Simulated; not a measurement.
# How the atoms sit in PbO

PbO (space group P6̄m2, No. 187), with a = 3.459 Å and c = 3.221 Å. Cell and atoms were relaxed with LDA.

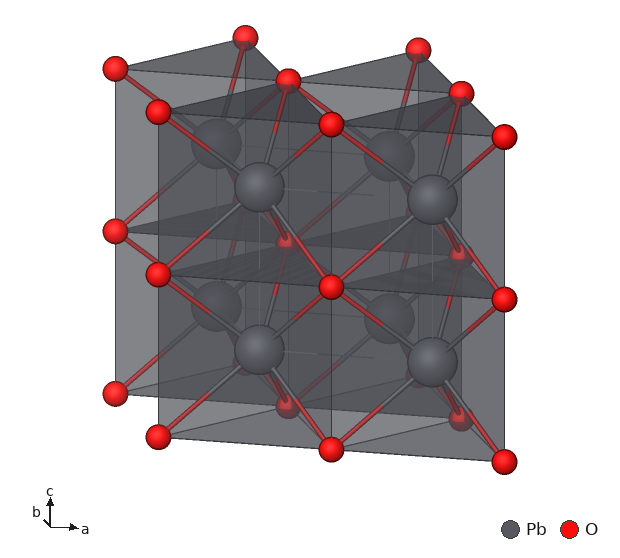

The Pb atoms sit inside the shaded polyhedra. Thin lines mark the conventional cell. Atoms beyond the cell are drawn where they complete the neighbours of those inside.

Around each Pb lie six O, at the corners of a trigonal prism, 2.57 Å away. The PbO₆ trigonal prisms share faces, edges and corners with one another. Each O is bound to six Pb. Taken together, the bonds run through the whole crystal in three dimensions.

With 1 formula unit in a cell of 33.4 Å³ the density is 11.10 g/cm³. The structure was constructed for the calculation and doesn't come from an experiment.

Measured cost: 9.6 s on 4 threads of Arm Neoverse V2, shared host (cell relaxation, LDA, PbO, 2 atoms, k-mesh 15×15×14, cutoff 420 eV).
